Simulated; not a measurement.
# ReS: magnetic order and moments

The task, for ReS: find which magnetic order is lowest.

Computed with an electronic-structure code (DFT PBE, scalar-relativistic, plane waves, PAW for the base; runs at other levels say so in their headings and inputs, unless a step's input says otherwise).

4 further runs of the same task are left out: 1 for a known fault of the program, 1 that didn't finish, 2 set aside as unsound or not needed.

## 1. Starting point

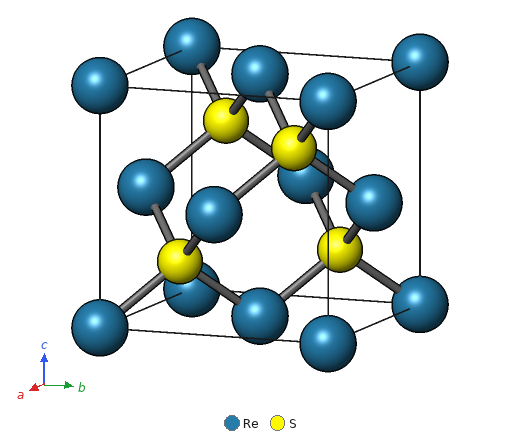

Start, viewed slightly off an axis; rhenium blue, sulfur yellow. Atoms on the faces are drawn again on the opposite ones. The cell drawn here is the conventional one.

Structure file:

```xyz
2
Lattice="0.0000 2.6184 2.6184 2.6184 0.0000 2.6184 2.6184 2.6184 0.0000" Properties=species:S:1:pos:R:3 pbc="T T T"
Re    0.0000    0.0000    0.0000
S     1.3092    1.3092    1.3092
```

It is the result of an earlier relaxation at this level (volume 17.95 Å³/atom; gap on the mesh: none (metal)).

The structure is invented: a known structure type filled with these elements, not a reported compound.

## 2. Magnetic start: large parallel starting moments

Input file input.yaml:

```yaml
crystal:
  lattice:
    - [0.0, 2.6184186847, 2.6184186847]
    - [2.6184186847, 0.0, 2.6184186847]
    - [2.6184186847, 2.6184186847, 0.0]
  atoms:
    - { symbol: Re, position: [0.0, 0.0, 0.0], spin: 3.5 }
    - { symbol: S, position: [0.25, 0.25, 0.25] }
basis:
  ecutwfc: 420
kpoints:
  mp_grid: { grid: [14, 14, 14] }
hamiltonian:
  xc: pbe
scf:
  occupations: { method: gaussian, width: 0.1 }
  lower_state_search: "off"
output:
  forces: true
  stress: true
  eigenvalues: true
  populations: true
magnetization:
  spin_polarized: true
```

Launch:

```bash
> dft run input.yaml --threads 1 --pin off --max-ram 2560MiB --backend cpu --events-out ev --progress --plain --runs-dir out
```

Log, shortened:

```text
Warning: RAYON_NUM_THREADS=1 ignored (pool sized by the plan → 1); use --threads N
[...]
Pseudopotentials: kind: paw
Pseudopotential: Re, paw, valence charge 15, recommended cutoff 420 eV (normal), Re.paw
Pseudopotential: S, paw, valence charge 6, recommended cutoff 420 eV (normal), S.paw
Functional definition: PBE
[...]
Crystal: 2 atoms, lattice volume = 35.904 Å³
Basis set: ecut = 420 eV, 725 PW (Γ), exchange–correlation on 50×50×50 points (8 copies of the dense FFT grid, shifted against one another)
Bands: 17, of which v1, the nominal top of the filled ones, is band 11 counted from 1 (10 counted from 0)
Symmetry: 24 space group operations
Space group: F-43m (ITA 216), of the structure as read, at distance tolerance 3.3e-5 Å
Magnetic group: BNS 216.74 (UNI 1576), of the structure as read, at distance tolerance 3.3e-5 Å
k-points: 104 of 2744 (time reversal used)
[...]
Starting moments: Σ|m| = 3.5 μB on 1 of 2 sites
[...]
SCF iter   1: F=—  HF=-11768.533093 eV  |F-HF|=—  |Δ(HF+E_count)|=         —  Δρ=6.59e-2 (↑6.53e-2 ↓6.59e-2)  dr2=5.17e-1  dr2_m=1.22e0  M=0.984 μB ∫|m|=1.190 μB  β_m=0.30  ethr=2.44e-3  ⟨swp⟩=1.0  Hψ=24309  notcnv=0
[...]
spin=Collinear: Kerker preconditioning applied to the charge; magnetization (m = ρ↑ − ρ↓) channel mixes plain (no charge-response kernel on spin).
spin-set hold released at iteration 1 (the charge has settled, or the pull on large starting moments outlasts its swing): the magnetisation degrees of freedom join the quasi-Newton model from the next iteration; the mixer history was flushed
[...]
SCF iter  13: F=-11769.466077 eV  HF=-11769.466077 eV  |F-HF|=9.09e-12  |Δ(HF+E_count)|=  3.86e-10  Δρ=1.29e-7 (↑1.29e-7 ↓1.04e-7)  dr2=4.78e-12  dr2_m=3.00e-12  M=0.000 μB ∫|m|=0.000 μB  ethr=1.94e-12  ⟨swp⟩=1.1  Hψ=9902  notcnv=0
WARN: the starting moments were not kept: the SCF closed with an absolute magnetisation of 2.9e-5 μB, where they sum to 3.5 μB in size (1 site). That is at most 0.1 of that sum. Measured as dr2_m measures the in/out step, that magnetisation stands 2.2e-10 eV from none, at or under the [...]
SCF converged after 13 iterations
Magnetization: 0.0000 μB (10.5000 up, 10.5000 down)
Absolute magnetization: 0.0000 μB (∫|ρ↑−ρ↓|, with the PAW one-centre terms)
Spin contamination: 0.0000 ħ² per cell (⟨S²⟩ above its minimum at these occupations)
Per-site moments (μB) at R_I (Å): [(1.683511931148065e-5, 0.9353920532112899), (5.219946236417258e-7, 0.9353920532112899)]
Free energy (F): -11769.466077 eV
[...]
E sigma→0 (E₀):  -11769.459398 eV
Entropy (-TS):   -0.013360 eV (-6.680 meV/atom)
Fermi energy:    13.647884 eV
[...]
--- Forces (eV/Å), atoms counted from 1 ---
  atom   1  Re    -0.00000000     0.00000000     0.00000000
  atom   2  S     -0.00000000     0.00000000    -0.00000000
[...]
--- Stress (GPa, compression-positive) ---
        0.010037       0.000000       0.000000
        0.000000       0.010037      -0.000000
        0.000000      -0.000000       0.010037
  P = ⅓ Tr σ = 0.0100 GPa (0.100 kbar)
--- Band table (eV; the first three rows and the last of 208) ---
  k-point 0 ↑: bands = ["-65.9002", "-27.8979", "-27.8979", "-27.8979", "-2.1193", "7.4370", "7.4370", "7.4370", "12.5192", "12.5192", "14.8770", "18.4288", "18.4288", "18.4288", "21.7804", "21.7804", "21.7804"]
[...]
--- Löwdin populations: 2 sites ---
  site symbol       q [e]    m [muB]
     0     Re     14.8904     0.0000
     1      S      5.7909     0.0000
  spilling = 0.015175 (of n_electrons = 21.000000)
```

Run time: 25 s. Hardware: 1 thread of Arm Neoverse V1, shared host; peak memory 0.4 GiB.

This run gives -5884.7297 eV/atom at zero smearing, pressure 0.01 GPa and no gap on the mesh. The moments have vanished. The log warns that the starting moments were lost.

## 3. Magnetic start: antiferromagnetic, doubled cell, propagation vector (0, 0, 1/2)

Input file input.yaml:

```yaml
crystal:
  lattice:
    - [0.0, 2.6184186847, 2.6184186847]
    - [2.6184186847, 0.0, 2.6184186847]
    - [5.2368373693, 5.2368373693, 0.0]
  atoms:
    - { symbol: Re, position: [0.0, 1.0, 1.0], spin: 2.0 }
    - { symbol: S, position: [0.25, 0.25, 0.125] }
    - { symbol: Re, position: [0.0, 1.0, 0.5], spin: -2.0 }
    - { symbol: S, position: [0.25, 0.25, 0.625] }
basis:
  ecutwfc: 420
kpoints:
  mp_grid: { grid: [14, 14, 7] }
hamiltonian:
  xc: pbe
scf:
  occupations: { method: gaussian, width: 0.1 }
  lower_state_search: "off"
output:
  forces: true
  stress: true
  eigenvalues: true
  populations: true
magnetization:
  spin_polarized: true
```

Launch:

```bash
> dft run input.yaml --threads 1 --pin off --max-ram 2560MiB --backend cpu --events-out ev --progress --plain --runs-dir out
```

Log, shortened:

```text
Warning: RAYON_NUM_THREADS=1 ignored (pool sized by the plan → 1); use --threads N
[...]
[... 4 set-up lines as earlier in the session ...]
[...]
Crystal: 4 atoms, lattice volume = 71.809 Å³
Basis set: ecut = 420 eV, 1425 PW (Γ), exchange–correlation on 50×50×100 points (8 copies of the dense FFT grid, shifted against one another)
Bands: 28, of which v1, the nominal top of the filled ones, is band 21 counted from 1 (20 counted from 0)
Symmetry: 6 space group operations
Space group: R3m (ITA 160), of the structure as read, at distance tolerance 4.2e-5 Å
Magnetic group: BNS 160.68 (UNI 1298), of the structure as read, at distance tolerance 4.2e-5 Å
k-points: 144 of 1372 (time reversal used)
[...]
Starting moments: Σ|m| = 4 μB on 2 of 4 sites
Starting magnetic order: antiferromagnet; a translation exchanges its spin sublattices: spin-degenerate at every k-point
[...]
WARN: the starting moments were not kept: the SCF closed with an absolute magnetisation of 2.4e-6 μB, where they sum to 4 μB in size (2 sites). That is at most 0.1 of that sum. Measured as dr2_m measures the in/out step, that magnetisation stands 6.8e-13 eV from none, at or under the [...]
Per-site moments (μB) at R_I (Å): [(2.5173358390616513e-7, 0.9353920531934281), (1.3268435568805102e-7, 0.9353920531934281), (-2.517335839061651e-7, 0.9353920531934281), (-1.326843556880511e-7, 0.9353920531934281)]
Free energy (F): -23538.932155 eV
[...]
E sigma→0 (E₀):  -23538.918795 eV
Entropy (-TS):   -0.026719 eV (-6.680 meV/atom)
Fermi energy:    13.647885 eV
[...]
--- Forces (eV/Å), atoms counted from 1 ---
  atom   1  Re     0.00000033     0.00000033    -0.00000033
  atom   2  S      0.00000016     0.00000016    -0.00000016
  atom   3  Re     0.00000033     0.00000033    -0.00000033
  atom   4  S      0.00000016     0.00000016    -0.00000016
[...]
--- Stress (GPa, compression-positive) ---
        0.010042      -0.000002       0.000002
       -0.000002       0.010042       0.000002
        0.000002       0.000002       0.010042
  P = ⅓ Tr σ = 0.0100 GPa (0.100 kbar)
--- Band table (eV; the first three rows and the last of 288) ---
[...]
--- Löwdin populations: 4 sites ---
  site symbol       q [e]    m [muB]
     0     Re     14.8904     0.0000
     1      S      5.7909     0.0000
     2     Re     14.8904    -0.0000
     3      S      5.7909    -0.0000
  spilling = 0.015175 (of n_electrons = 42.000000)
```

Run time: 69 s. Hardware: 1 thread of Arm Neoverse V1, shared host; peak memory 0.63 GiB.

This run gives -5884.7297 eV/atom at zero smearing, pressure 0.01 GPa and no gap on the mesh. The moments have vanished. The log warns that the starting moments were lost.

## 4. The magnetic starts in order of energy

All runs keep the base geometry. A propagation vector, in units of the reciprocal vectors, doubles the cell. Energies are extrapolated to zero smearing. The moments by site are integrated in spheres around the atoms, sized by the neighbour distance.

```tsv
start	ends	energy above the lowest (meV/atom)	site moments (μB)	gap on the mesh (eV)	pressure (GPa)	CPU time
no spin	non-magnetic (imposed)	0.00	none	metal	0.0	19 s
large parallel starting moments	non-magnetic	0.00	none over 0.05	metal	0.0	25 s
antiferromagnetic, doubled cell, propagation vector (0, 0, 1/2)	non-magnetic	0.00	none over 0.05	metal	0.0	69 s
```

## 5. Magnetic start with U = 1 eV: large parallel starting moments

Input file input.yaml:

```yaml
crystal:
  lattice:
    - [0.0, 2.6184186847, 2.6184186847]
    - [2.6184186847, 0.0, 2.6184186847]
    - [2.6184186847, 2.6184186847, 0.0]
  atoms:
    - { symbol: Re, position: [0.0, 0.0, 0.0], spin: 3.5 }
    - { symbol: S, position: [0.25, 0.25, 0.25] }
basis:
  ecutwfc: 420
kpoints:
  mp_grid: { grid: [14, 14, 14] }
hamiltonian:
  xc: pbe
  hubbard: { sites: [{ species: Re, l: d, u_eff: 1.0 }] }
scf:
  occupations: { method: gaussian, width: 0.05 }
output:
  forces: true
  stress: true
  eigenvalues: true
  populations: true
  write_density: true
  write_potential: true
  elf: true
  volumetric_format: npy
magnetization:
  spin_polarized: true
```

Launch:

```bash
> dft run input.yaml --threads 1 --pin off --max-ram 2560MiB --backend cpu --events-out ev --progress --plain --runs-dir out
```

Log:

```text
Warning: RAYON_NUM_THREADS=1 ignored (pool sized by the plan → 1); use --threads N
Re: projections on atomic orbitals take those of the free atom [Kr 4d10 4f14] 5s2 5p6 5d5 6s2, of charge +0.00 (hamiltonian.pseudopotentials.projection_atoms); the dataset's partial waves leave at most 7.1e-5 of an orbital's norm unspanned inside its sphere
S: projections on atomic orbitals take those of the free atom [Ne] 3s2 3p4, of charge +0.00 (hamiltonian.pseudopotentials.projection_atoms); the dataset's partial waves leave at most 1.6e-7 of an orbital's norm unspanned inside its sphere
Engine: dft, aarch64-unknown-linux-gnu
[... 4 set-up lines as earlier in the session ...]
  parameter kappa = 0.804
  parameter beta = 0.06672455060314922
  exchange = pbe_x(kappa = kappa, mu = beta*pi^2/3)
  correlation = pbe_c(beta = beta)
Crystal: 2 atoms, lattice volume = 35.904 Å³
Basis set: ecut = 420 eV, 725 PW (Γ), exchange–correlation on 50×50×50 points (8 copies of the dense FFT grid, shifted against one another)
Bands: 17, of which v1, the nominal top of the filled ones, is band 11 counted from 1 (10 counted from 0)
[... 2 set-up lines as earlier in the session ...]
Magnetic group: BNS 216.74 (UNI 1576), of the structure as read, at distance tolerance 3.3e-5 Å
k-points: 104 of 2744 (time reversal used)
Non-local potential: Re, projectors of the file, l = 0: 3, l = 1: 2, l = 2: 2, l = 3: 1
Non-local potential: S, projectors of the file, l = 0: 2, l = 1: 2, l = 2: 2
PAW form: soft (Blöchl's): semilocal exchange-correlation on the pseudo side does not see the compensation charge
PAW one-centre angular grid: Re, 590 points (default); XC on 64 Gauss nodes
PAW one-centre angular grid: S, 110 points (default); XC on 64 Gauss nodes
Initial density: superposition of atomic densities (chi_scale 0.1, normalization cell)
Starting moments: Σ|m| = 3.5 μB on 1 of 2 sites
Initial wavefunctions: pseudopotential atomic-orbital guess
Functional: x = pbe(κ = 0.804, μ = 0.2195149727645171), c = pbe(β = 0.06672455060314922)
iter 1 solved again at ethr=2.35e-3 eV; its pass at ethr=3.10e-3 eV (dr2=4.94e-1 eV) is discarded
SCF iter   1: F=—  HF=-11766.945318 eV  |F-HF|=—  |Δ(HF+E_count)|=         —  Δρ=9.76e-2 (↑9.76e-2 ↓9.55e-2)  dr2=4.97e-1  dr2_m=2.89e0  M=1.242 μB ∫|m|=1.430 μB  β_m=0.30  ethr=2.35e-3  ⟨swp⟩=1.0  Hψ=24802  notcnv=0
preconditioner: auto → Kerker (q_TF=auto, 2.495 Å⁻¹)  [metal: Δε(μ)=0.011 eV  Ē_g=11.498 eV  σ=0.050 eV  W_gap=0.12  n_scr=14 (ndim 8)  ℏωp=22.3 eV  f_vac=0.000  D(μ)=2.15/eV (n_scr^D=14)]
spin=Collinear: Kerker preconditioning applied to the charge; magnetization (m = ρ↑ − ρ↓) channel mixes plain (no charge-response kernel on spin).
SCF iter   2: F=—  HF=-11767.465136 eV  |F-HF|=—  |Δ(HF+E_count)|=   5.20e-1  Δρ=7.59e-2 (↑7.59e-2 ↓7.49e-2)  dr2=3.15e-1  dr2_m=1.75e0  M=0.940 μB ∫|m|=1.139 μB  β_m=0.30  ethr=2.35e-3  ⟨swp⟩=1.4  Hψ=3695  notcnv=0
SCF iter   3: F=—  HF=-11767.761963 eV  |F-HF|=—  |Δ(HF+E_count)|=   2.97e-1  Δρ=5.71e-2 (↑5.63e-2 ↓5.71e-2)  dr2=9.48e-3  dr2_m=1.06e0  M=0.704 μB ∫|m|=0.900 μB  β_m=0.30  ethr=1.50e-3  ⟨swp⟩=2.6  Hψ=5795  notcnv=0  defer=30
SCF iter   4: F=—  HF=-11768.005857 eV  |F-HF|=—  |Δ(HF+E_count)|=   2.44e-1  Δρ=4.40e-2 (↑4.32e-2 ↓4.40e-2)  dr2=7.50e-3  dr2_m=6.24e-1  M=0.567 μB ∫|m|=0.744 μB  β_m=0.30  ethr=4.51e-5  ⟨swp⟩=2.3  Hψ=5708  notcnv=0  defer=30
SCF iter   5: F=—  HF=-11768.157987 eV  |F-HF|=—  |Δ(HF+E_count)|=   1.52e-1  Δρ=3.27e-2 (↑3.27e-2 ↓3.23e-2)  dr2=8.95e-4  dr2_m=3.47e-1  M=0.521 μB ∫|m|=0.659 μB  β_m=0.30  ethr=3.57e-5  ⟨swp⟩=2.4  Hψ=5434  notcnv=0  defer=49
SCF iter   6: F=—  HF=-11768.243554 eV  |F-HF|=—  |Δ(HF+E_count)|=   8.56e-2  Δρ=2.41e-2 (↑2.40e-2 ↓2.41e-2)  dr2=4.75e-4  dr2_m=1.90e-1  M=0.501 μB ∫|m|=0.605 μB  β_m=0.30  ethr=4.26e-6  ⟨swp⟩=2.8  Hψ=6200  notcnv=0  defer=49
SCF iter   7: F=—  HF=-11768.293349 eV  |F-HF|=—  |Δ(HF+E_count)|=   4.98e-2  Δρ=1.87e-2 (↑1.83e-2 ↓1.87e-2)  dr2=3.02e-4  dr2_m=1.13e-1  M=0.447 μB ∫|m|=0.535 μB  β_m=0.30  ethr=2.26e-6  ⟨swp⟩=2.6  Hψ=5626  notcnv=0  defer=49
Mixer restart at iter 7: flushing history
spin-set hold released at iteration 7 (site moments contracting): the magnetisation degrees of freedom join the quasi-Newton model from the next iteration; the mixer history was flushed
SCF iter   8: F=—  HF=-11768.324271 eV  |F-HF|=—  |Δ(HF+E_count)|=   3.09e-2  Δρ=1.45e-2 (↑1.40e-2 ↓1.45e-2)  dr2=5.33e-4  dr2_m=6.66e-2  M=0.409 μB ∫|m|=0.482 μB  β_m=0.65  ethr=1.44e-6  ⟨swp⟩=2.6  Hψ=5763  notcnv=0  defer=47
[... 15 lines left out ...]
SCF 1 converged in 19 iterations: F = -11768.380554 eV  dr2 = 1.27e-12
Symmetry: 1 space group operations
k-points: 1376 of 2744 (time reversal used)
Starting moments: Σ|m| = 5 μB on 1 of 2 sites
[... 2 lines left out ...]
preconditioner: auto → Kerker (q_TF=auto, 2.495 Å⁻¹)  [metal: Δε(μ)=0.018 eV  Ē_g=11.702 eV  σ=0.050 eV  W_gap=0.19  n_scr=14 (ndim 8)  ℏωp=22.3 eV  f_vac=0.000  D(μ)=1.88/eV (n_scr^D=14)]
spin=Collinear: Kerker preconditioning applied to the charge; magnetization (m = ρ↑ − ρ↓) channel mixes plain (no charge-response kernel on spin).
SCF iter   2: F=—  HF=-11766.510236 eV  |F-HF|=—  |Δ(HF+E_count)|=   6.82e-1  Δρ=6.01e-2 (↑5.78e-2 ↓6.01e-2)  dr2=2.85e-1  dr2_m=1.06e0  M=1.807 μB ∫|m|=2.056 μB  β_m=0.43  ethr=2.36e-3  ⟨swp⟩=1.0  Hψ=46790  notcnv=0
SCF iter   3: F=—  HF=-11768.109677 eV  |F-HF|=—  |Δ(HF+E_count)|=         —  Δρ=2.66e-2 (↑2.63e-2 ↓2.66e-2)  dr2=5.04e-2  dr2_m=2.05e-1  M=0.547 μB ∫|m|=0.761 μB  β_m=0.65  ethr=1.36e-3  ⟨swp⟩=2.7  Hψ=96375  notcnv=0  defer=3372
Mixer restart at iter 3: flushing history
SCF iter   4: F=—  HF=-11768.291696 eV  |F-HF|=—  |Δ(HF+E_count)|=   1.82e-1  Δρ=1.55e-2 (↑1.35e-2 ↓1.55e-2)  dr2=2.25e-2  dr2_m=5.94e-2  M=0.447 μB ∫|m|=0.567 μB  β_m=0.82  ethr=2.40e-4  ⟨swp⟩=2.3  Hψ=81506  notcnv=0  defer=5651
SCF iter   5: F=—  HF=-11768.378593 eV  |F-HF|=—  |Δ(HF+E_count)|=   8.69e-2  Δρ=2.08e-3 (↑2.08e-3 ↓1.93e-3)  dr2=2.20e-3  dr2_m=8.16e-4  M=0.288 μB ∫|m|=0.304 μB  β_m=0.88  ethr=1.07e-4  ⟨swp⟩=2.6  Hψ=92336  notcnv=0  defer=5410
SCF iter   6: F=—  HF=-11768.380197 eV  |F-HF|=—  |Δ(HF+E_count)|=   1.60e-3  Δρ=7.75e-4 (↑5.37e-4 ↓7.75e-4)  dr2=4.07e-4  dr2_m=7.80e-5  M=0.264 μB ∫|m|=0.270 μB  β_m=0.94  ethr=1.05e-5  ⟨swp⟩=2.2  Hψ=80275  notcnv=0  defer=5056
SCF iter   7: F=—  HF=-11768.380469 eV  |F-HF|=—  |Δ(HF+E_count)|=   2.72e-4  Δρ=2.93e-4 (↑2.93e-4 ↓1.93e-4)  dr2=2.47e-5  dr2_m=1.46e-5  M=0.245 μB ∫|m|=0.249 μB  β_m=0.97  ethr=1.94e-6  ⟨swp⟩=2.1  Hψ=57898  notcnv=0  defer=5056
SCF iter   8: F=—  HF=-11768.380531 eV  |F-HF|=—  |Δ(HF+E_count)|=   6.20e-5  Δρ=1.08e-4 (↑8.44e-5 ↓1.08e-4)  dr2=5.86e-7  dr2_m=2.82e-6  M=0.236 μB ∫|m|=0.240 μB  β_m=0.99  ethr=1.18e-7  ⟨swp⟩=2.0  Hψ=69210  notcnv=0  defer=5056
SCF iter   9: F=—  HF=-11768.380540 eV  |F-HF|=—  |Δ(HF+E_count)|=   9.54e-6  Δρ=6.74e-5 (↑6.16e-5 ↓6.74e-5)  dr2=1.99e-7  dr2_m=1.33e-6  M=0.231 μB ∫|m|=0.235 μB  β_m=0.99  ethr=2.79e-9  ⟨swp⟩=2.1  Hψ=71371  notcnv=0  defer=5056
SCF iter  10: F=—  HF=-11768.380549 eV  |F-HF|=—  |Δ(HF+E_count)|=   8.30e-6  Δρ=3.63e-5 (↑3.63e-5 ↓3.47e-5)  dr2=1.13e-7  dr2_m=3.91e-7  M=0.223 μB ∫|m|=0.227 μB  β_m=1.00  ethr=4.76e-10  ⟨swp⟩=13.5  Hψ=342976  notcnv=0
```

Run time: 5 min. Hardware: 1 thread of Arm Neoverse V1, shared host.

It was stopped at the time limit.

## 6. Start: no spin polarisation, with U = 4 eV

Input file input.yaml:

```yaml
crystal:
  lattice:
    - [0.0, 2.6184186847, 2.6184186847]
    - [2.6184186847, 0.0, 2.6184186847]
    - [2.6184186847, 2.6184186847, 0.0]
  atoms:
    - { symbol: Re, position: [0.0, 0.0, 0.0] }
    - { symbol: S, position: [0.25, 0.25, 0.25] }
basis:
  ecutwfc: 420
kpoints:
  mp_grid: { grid: [14, 14, 14] }
hamiltonian:
  xc: pbe
  hubbard: { sites: [{ species: Re, l: d, u_eff: 4.0 }] }
scf:
  occupations: { method: gaussian, width: 0.05 }
output:
  forces: true
  stress: true
  eigenvalues: true
  write_density: true
  write_potential: true
  elf: true
  volumetric_format: npy
```

Launch:

```bash
> dft run input.yaml --threads 1 --pin off --max-ram 2560MiB --backend cpu --events-out ev --progress --plain --runs-dir out
```

Log, shortened:

```text
Warning: RAYON_NUM_THREADS=1 ignored (pool sized by the plan → 1); use --threads N
Re: projections on atomic orbitals take those of the free atom [Kr 4d10 4f14] 5s2 5p6 5d5 6s2, of charge +0.00 (hamiltonian.pseudopotentials.projection_atoms); the dataset's partial waves leave at most 7.1e-5 of an orbital's norm unspanned inside its sphere
S: projections on atomic orbitals take those of the free atom [Ne] 3s2 3p4, of charge +0.00 (hamiltonian.pseudopotentials.projection_atoms); the dataset's partial waves leave at most 1.6e-7 of an orbital's norm unspanned inside its sphere
[...]
[... 4 set-up lines as earlier in the session ...]
[...]
Crystal: 2 atoms, lattice volume = 35.904 Å³
[...]
SCF iter   8: F=-11765.377179 eV  HF=-11765.377179 eV  |F-HF|=6.90e-9  |Δ(HF+E_count)|=   2.34e-7  Δρ=5.32e-6  dr2=3.54e-9  ethr=4.76e-10  ⟨swp⟩=11.1  Hψ=11079  notcnv=0
[...]
SCF converged after 8 iterations
Free energy (F): -11765.377179 eV
[...]
E sigma→0 (E₀):  -11765.376785 eV
Entropy (-TS):   -0.000787 eV (-0.394 meV/atom)
Fermi energy:    13.232330 eV
[...]
--- Forces (eV/Å), atoms counted from 1 ---
  atom   1  Re    -0.00000000     0.00000000    -0.00000000
  atom   2  S     -0.00000000     0.00000000    -0.00000000
[...]
--- Stress (GPa, compression-positive) ---
        4.266303       0.000000       0.000000
        0.000000       4.266303      -0.000000
        0.000000      -0.000000       4.266303
  P = ⅓ Tr σ = 4.2663 GPa (42.663 kbar)
--- Band table (eV; the first three rows and the last of 104) ---
  k-point 0: bands = ["-65.5975", "-27.6215", "-27.6215", "-27.6215", "-2.0979", "7.5755", "7.5755", "7.5755", "11.1796", "11.1796", "14.8840", "18.5951", "18.5951", "18.5951", "21.8667"]
[...]
Occupation matrices written to <dir>
```

Run time: 10 s. Hardware: 1 thread of Arm Neoverse V1, shared host; peak memory 0.36 GiB.

Axes a, b and c in the maps are those of this run's conventional cell (a, b, c = 5.237, 5.237, 5.237 Å).

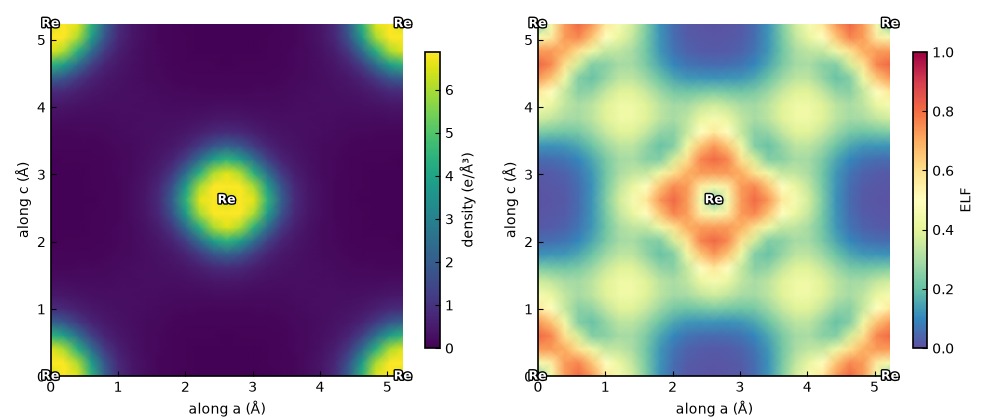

Density (left) and ELF (right) in a lattice plane of the grid's cell (edges 5.24 and 5.24 Å, at 0.000 of the third edge), which holds Re. Only atoms in the plane are labelled. Both are smooth fields of the valence electrons: close to the nuclei they are not physical.

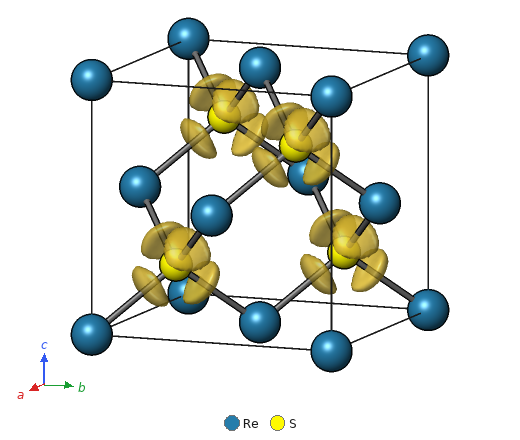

Surface of ELF = 0.81, drawn in one cell.

Outside the cores ELF peaks at 0.87 on the S–Re line, 0.8 Å from S.

Read-out: -5882.6884 eV/atom at zero smearing, pressure 4.27 GPa and no gap on the mesh. The log warns that the count of filled bands differs between k-points.

Stopped at the time limit and not shown: large parallel starting moments.

[end of part 1 of 2]
